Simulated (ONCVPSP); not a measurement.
**Cl: generating and testing an ONCV potential**

Task: generate the file, and judge it by its errors in other configurations, its logarithmic derivatives, its ghosts and its cutoff.

Method: ONCVPSP 4.0.1.1 (patched build), PBEsol, scalar-relativistic.

### 1 The atom and the settings

The settings as typed:

| Quantity | Value |
| --- | --- |
| element | chlorine (Cl, Z = 17) |
| type | optimised norm-conserving Vanderbilt (ONCV) |
| frozen core | [Ne] |
| valence charge | 7 |
| reference configuration | 3s2 3p5 |
| partial waves | 3s: rc 1.10 bohr, ncon 3, nbas 8, qcut 7.5 1/bohr, 2 projectors, debl 3.9 Ha; 3p: rc 1.55 bohr, ncon 4, nbas 8, qcut 6.3 1/bohr, 2 projectors, debl 1.1 Ha; d scattering state at 0.24 Ha: rc 1.15 bohr, ncon 3, nbas 7, qcut 8.1 1/bohr, 3 projectors, debl 0.7 Ha |
| local potential | polynomial inside 0.95 bohr (lpopt 3, dvloc0 1 Ha) |
| core correction | Teter function, fcfact 5.5, rcfact 1.3 |

### 2 The generation run

The input, Cl.dat:

```
# ATOM AND REFERENCE CONFIGURATION
# atsym  z   nc   nv     iexc    psfile
  Cl 17.00    3    2  -116133      upf
#
#   n    l    f
    1    0    2.00
    2    0    2.00
    2    1    6.00
    3    0    2.00
    3    1    5.00
#
# PSEUDOPOTENTIAL AND OPTIMIZATION
# lmax
    2
#
#   l,   rc,      ep,       ncon, nbas, qcut
    0    1.10    0.00    3    8    7.50
    1    1.55    0.00    4    8    6.30
    2    1.15    0.24    3    7    8.10
#
# LOCAL POTENTIAL
# lloc, lpopt,  rc(5),   dvloc0
    4    3    0.95    1.00
#
# VANDERBILT-KLEINMAN-BYLANDER PROJECTORs
# l, nproj, debl
    0    2    3.90
    1    2    1.10
    2    3    0.70
#
# MODEL CORE CHARGE
# icmod, fcfact, rcfact
    3    5.50    1.30
#
# LOG DERIVATIVE ANALYSIS
# epsh1, epsh2, depsh
   -2.00    5.00    0.02
#
# OUTPUT GRID
# rlmax, drl
    6.00    0.01
#
# TEST CONFIGURATIONS
# ncnf
    4
# nvcnf
#   n    l    f
    2
    3    0    2.00
    3    1    4.00
#
    2
    3    0    2.00
    3    1    3.00
#
    2
    3    0    2.00
    3    1    2.00
#
    2
    3    0    1.00
    3    1    6.00
#
```

Started as:

```bash
$ oncvpsp.x < Cl.dat > Cl.out
```

Output in Cl.out (without the consistency checks and plot data):

```text
ONCVPSP  (Optimized Norm-Conservinng Vanderbilt PSeudopotential)
scalar-relativistic version 4.0.1.1, modified

#   n    l    f        energy (Ha)
    1    0    2.00    -1.0094387E+02
    2    0    2.00    -9.2678490E+00
    2    1    6.00    -7.0345537E+00
    3    0    2.00    -7.5771173E-01
    3    1    5.00    -3.1463270E-01

Reference configufation results
  iterations    23
  all-electron total energy (Ha)   -4.60740811D+02

Begin loop to  construct optimized pseudo wave functions
and semi-local pseudopoentials for all angular momenta

   Wellstate for l =  0  n =  5
     eigenvalue =   3.1423
     asymptotic potential =   3.6423
     half-point radius =  2.8295

Calculating optimized projector #   1

 for l=   0

    Fraction of norm inside rc  0.230410
    Optimizing pswf for qcut=   7.50 a_B^-1,  ecut=  28.14 Ha
    Residual kinetic energy error=  6.54D-05 Ha

    Energy error per electron        Cutoff
         Ha          eV             Ha
         0.01000     0.27211       11.93
         0.00100     0.02721       16.30
         0.00010     0.00272       20.88
         0.00001     0.00027      169.20

Calculating optimized projector #   2

 for l=   0

    Fraction of norm inside rc  0.071851
    Optimizing pswf for qcut=   7.50 a_B^-1,  ecut=  28.14 Ha
    Residual kinetic energy error=  1.57D-03 Ha

    Energy error per electron        Cutoff
         Ha          eV             Ha
         0.01000     0.27211       21.05
         0.00100     0.02721       30.15
         0.00010     0.00272      171.96
         0.00001     0.00027      287.03

   Wellstate for l =  1  n =  4
     eigenvalue =   0.7854
     asymptotic potential =   1.2854
     half-point radius =  3.6081

Calculating optimized projector #   1

 for l=   1

    Fraction of norm inside rc  0.414049
    Optimizing pswf for qcut=   6.30 a_B^-1,  ecut=  19.87 Ha
    Residual kinetic energy error=  3.03D-05 Ha

    Energy error per electron        Cutoff
         Ha          eV             Ha
         0.01000     0.27211        5.29
         0.00100     0.02721        7.68
         0.00010     0.00272       16.97
         0.00001     0.00027       42.36

Calculating optimized projector #   2

 for l=   1

    Fraction of norm inside rc  0.169979
    Optimizing pswf for qcut=   6.30 a_B^-1,  ecut=  19.87 Ha
    Residual kinetic energy error=  3.09D-05 Ha

    Energy error per electron        Cutoff
         Ha          eV             Ha
         0.01000     0.27211        5.58
         0.00100     0.02721        7.90
         0.00010     0.00272       17.14
         0.00001     0.00027       31.09

   Wellstate for l =  2  n =  3
     eigenvalue =   0.2400
     asymptotic potential =   0.7400
     half-point radius =  5.9299

   Wellstate for l =  2  n =  4
     eigenvalue =   0.9400
     asymptotic potential =   1.4400
     half-point radius =  4.4687

   Wellstate for l =  2  n =  5
     eigenvalue =   1.6400
     asymptotic potential =   2.1400
     half-point radius =  4.7871

Calculating optimized projector #   1

 for l=   2

    Fraction of norm inside rc  0.060644
    Optimizing pswf for qcut=   8.10 a_B^-1,  ecut=  32.83 Ha
    Residual kinetic energy error=  2.34D-04 Ha

    Energy error per electron        Cutoff
         Ha          eV             Ha
         0.01000     0.27211       17.32
         0.00100     0.02721       27.05
         0.00010     0.00272       51.14
         0.00001     0.00027      147.64

Calculating optimized projector #   2

 for l=   2

    Fraction of norm inside rc  0.109889
    Optimizing pswf for qcut=   8.10 a_B^-1,  ecut=  32.83 Ha
    Residual kinetic energy error=  6.42D-04 Ha

    Energy error per electron        Cutoff
         Ha          eV             Ha
         0.01000     0.27211       22.16
         0.00100     0.02721       31.22
         0.00010     0.00272       58.65
         0.00001     0.00027      196.01

Calculating optimized projector #   3

 for l=   2

    Fraction of norm inside rc  0.091029
    Optimizing pswf for qcut=   8.10 a_B^-1,  ecut=  32.83 Ha
    Residual kinetic energy error=  9.25D-04 Ha

    Energy error per electron        Cutoff
         Ha          eV             Ha
         0.01000     0.27211       23.36
         0.00100     0.02721       32.61
         0.00010     0.00272       58.07
         0.00001     0.00027      172.00

Construct Vanderbilt / Kleinmman-Bylander projectors

B matrix Hermiticity error, ll=   0
   1   2   -2.6274E-04

  Orthonormal projector coefficients -1.2249E+01  4.3825E+00

B matrix Hermiticity error, ll=   1
   1   2    6.4688E-05

  Orthonormal projector coefficients  3.4394E+00  4.8984E-01

B matrix Hermiticity error, ll=   2
   1   2    1.2731E-05
   1   3   -2.5524E-05
   2   3    1.9001E-05

  Orthonormal projector coefficients -1.4189E+02 -7.5154E+00 -2.4454E+00

Model core correction analysis
  based on d2Exc/dn_idn_j

d2excae - all-electron derivatives

   -3.492284D-02   -2.897180D-02
   -2.897271D-02   -2.683500D-02

d2excps - pseudofunction derivatives with no core correction

   -3.744762D-02   -3.084644D-02
   -3.084755D-02   -2.813038D-02

rms 2nd derivative error    1.941769E-03

rmatch, rhocmatch    0.8246    3.1066

Teter function model core charge with specified parameters

d2excps - pseudofunction derivatives with core correction

   -3.474345D-02   -2.895626D-02
   -2.895721D-02   -2.680053D-02

rms 2nd derivative error    9.199274E-05

Pseudoatom total energy  -14.959375

Diagnostic tests using Vanderbilt-Kleinman-Bylander pseudopotentials
  1 or more projectors used as specified by nproj input data

   l    rcore       rmatch      e in        delta e   norm test  slope test

   0   1.1055163   1.1390821  -0.7577117  -0.0000788   1.0000705   1.0004101
run_diag: lschvkbbe ERROR   2   1   0  60  3.14228826E+00  2.77805944E+00
   0   1.1055163   1.1390821   3.1422883  -0.3642288   0.2229276   0.2748468

   1   1.5547123   1.6019167  -0.3146327  -0.0000022   1.0000372   1.0000611
   1   1.5547123   1.6019167   0.7853673   0.0000019   1.0001360   1.0001360

   2   1.1527921   1.1877934   0.2400000  -0.0006044   1.0001672   1.0001672
   2   1.1527921   1.1877934   0.9400000  -0.0007618   1.0003385   1.0003385
run_diag: lschvkbbe ERROR   3   3   2  60  1.64000000E+00  1.59990433E+00
   2   1.1527921   1.1877934   1.6400000  -0.0400957  57.6220578  61.0835982

 Testing for bound ghosts
   n   l    E NL Schr. Eq   E Basis Diag.   E Cutoff

       0                       -5.648144    212.62  WARNING - GHOST(-)
   1   0       -0.757790       -0.725915    212.62

   2   1       -0.314635       -0.305461    124.65

 Testing for highly-localized positive-energy ghosts
       l    <radius>/rc     E Basis Diag.   E Cutoff

       2        0.473181        2.107666    257.49  WARNING - GHOST(+)

Test configuration 0

   n   l     f        eae           eps        diff
   1   0  2.0000 -100.94387123
   2   0  2.0000   -9.26784896
   2   1  6.0000   -7.03455371
   3   0  2.0000   -0.75771173   -0.75779048   -7.88D-05
   3   1  5.0000   -0.31463270   -0.31463489   -2.19D-06

    Total energies and differences
      AE_ref= -4.60740811D+02  AE_tst= -4.60740811D+02  dif=  0.00D+00
      PS_ref= -1.49593747D+01  PS_tst= -1.49593747D+01  dif= -7.11D-15
      PSP excitation error=  7.11D-15

Test configuration 1

   n   l     f        eae           eps        diff
   1   0  2.0000 -101.42459736
   2   0  2.0000   -9.73857525
   2   1  6.0000   -7.50641650
   3   0  2.0000   -1.17629622   -1.17625198    4.42D-05
   3   1  4.0000   -0.71222314   -0.71209673    1.26D-04

    Total energies and differences
      AE_ref= -4.60740811D+02  AE_tst= -4.60232365D+02  dif=  5.08D-01
      PS_ref= -1.49593747D+01  PS_tst= -1.44509283D+01  dif=  5.08D-01
      PSP excitation error= -6.12D-07

Test configuration 2

   n   l     f        eae           eps        diff
   1   0  2.0000 -101.99702832
   2   0  2.0000  -10.29145545
   2   1  6.0000   -8.06143662
   3   0  2.0000   -1.64725619   -1.64677343    4.83D-04
   3   1  3.0000   -1.16248711   -1.16190670    5.80D-04

    Total energies and differences
      AE_ref= -4.60740811D+02  AE_tst= -4.59299011D+02  dif=  1.44D+00
      PS_ref= -1.49593747D+01  PS_tst= -1.35178202D+01  dif=  1.44D+00
      PSP excitation error=  2.45D-04

Test configuration 3

   n   l     f        eae           eps        diff
   1   0  2.0000 -102.65275710
   2   0  2.0000  -10.91661281
   2   1  6.0000   -8.68988166
   3   0  2.0000   -2.16031144   -2.15887757    1.43D-03
   3   1  2.0000   -1.65602073   -1.65446677    1.55D-03

    Total energies and differences
      AE_ref= -4.60740811D+02  AE_tst= -4.57893165D+02  dif=  2.85D+00
      PS_ref= -1.49593747D+01  PS_tst= -1.21128901D+01  dif=  2.85D+00
      PSP excitation error=  1.16D-03

Test configuration 4

   n   l     f        eae           eps        diff
   1   0  2.0000 -100.99391921
   2   0  2.0000   -9.31767071
   2   1  6.0000   -7.08366298
   3   0  1.0000   -0.78183117   -0.78185351   -2.23D-05
   3   1  6.0000   -0.33460101   -0.33459882    2.19D-06

    Total energies and differences
      AE_ref= -4.60740811D+02  AE_tst= -4.60295637D+02  dif=  4.45D-01
      PS_ref= -1.49593747D+01  PS_tst= -1.45141382D+01  dif=  4.45D-01
      PSP excitation error= -6.18D-05
```

It took 5.8 s on 1 thread of Neoverse-N1, shared host.

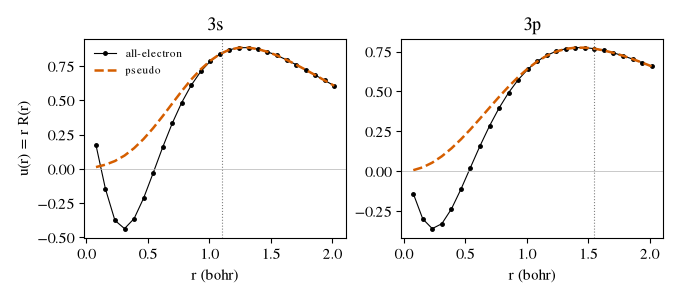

Bound waves of the atom and their pseudo partners (3s, 3p), with the matching radii dotted. The curves join 26 sampled radii.

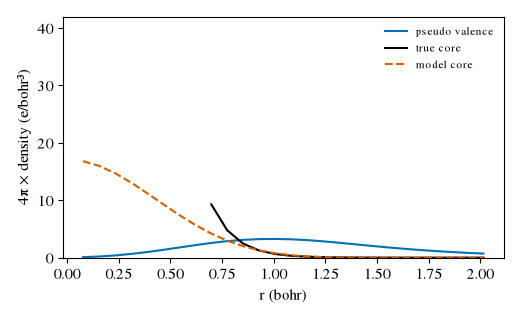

Valence density, true core and model core. The true core is left out near the nucleus, where the program caps it.

### 3 Transferability, from the output's test configurations

Energies count from the reference configuration 3s2 3p5; the error is all-electron less pseudo.

| valence configuration | charge | ΔE all-electron (eV) | error AE − PS (meV) |
| --- | --- | --- | --- |
| 3s2 3p4 | +1 | 13.836 | 0.0 |
| 3s2 3p3 | +2 | 39.233 | +6.7 |
| 3s2 3p2 | +3 | 77.488 | +32 |
| 3s1 3p6 | 0 | 12.114 | -1.7 |

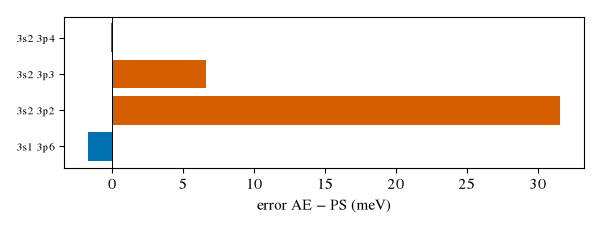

Error of the potential in each test configuration.

### 4 Logarithmic derivatives

Taken from the files of the generation run. The phase is arctan(r·R′/R) of the radial function R, unwrapped, with energies in Ha. A pole is an energy at which the radial function vanishes at the test radius. The pseudo phase is shifted by a multiple of π to meet the all-electron one at the reference energy. Levels narrower than the energy grid can be missing from the poles. The last column is the largest difference on the grid between −0.5 and +0.5 Ha.

```tsv
channel	radius (bohr)	reference (Ha)	poles AE	poles PS	window around the reference with phases within 0.05 rad (Ha)	largest difference near zero (rad)
s	1.12	-0.76	none	none	the whole range	0.000
p	1.57	-0.31	1.83	1.83	below 4.6	0.000
d	1.17	0.24	4.80	1.62, 4.80	below 1.6	0.001
```

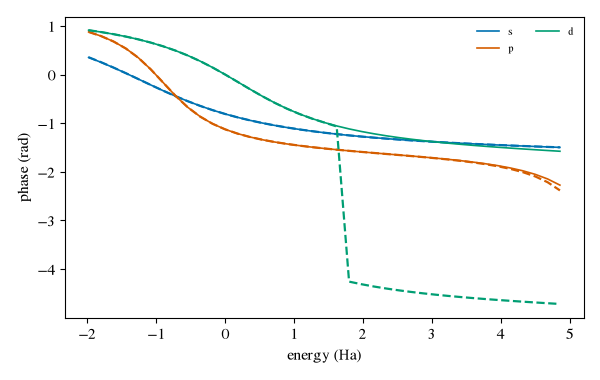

Phases by channel: all-electron solid, pseudo dashed.

### 5 Convergence and ghost test

Read off the output, the cutoffs (Ha) at which the residual kinetic energy of the hardest occupied pseudo-wave falls to 1 and 0.1 mHa per electron: 16 Ha and 21 Ha.

The program's own ghost test: GHOST(-) flagged for s at -153.7 eV; GHOST(+) flagged for d at 57.4 eV.

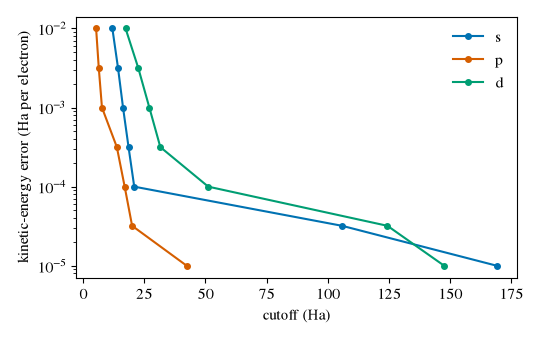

Convergence profile of the first projector's wave in each channel.

### 6 Results

| quantity | value |
| --- | --- |
| cutoffs for 1 and 0.1 mHa per electron, occupied waves | 16 Ha and 21 Ha |
| bound ghosts | s at -153.69 eV |
| GHOST(+) flags | d at 57 eV |
| largest test error (AE − PS) | +32 meV, for 3s2 3p2 |
| largest phase difference near zero energy, channels read | 0.001 rad |
| rms error of d²Exc/dn², without and with the model core | 1.94 and 0.09 mHa |

What this shows: It has a bound ghost (s), a state that the atom doesn't have, and that rules the file out. The worst unpolarised test, 3s2 3p2, is off by 32 meV on 77.5 eV; by total energies transferability rates as fair. That test lies far up in energy; among those under 40 eV, nearer to bonding, the largest error is 6.7 meV. The potential is soft on the atom at that tolerance: the looser tolerance needs 16 Ha. At the looser tolerance the 3s wave is the slowest; 3p needs 8 Ha. That counts occupied waves only; other projectors can need more. Near zero energy the phases of the channels with partial waves agree within 0.001 rad. The program also flags highly localised states, GHOST(+) (d).
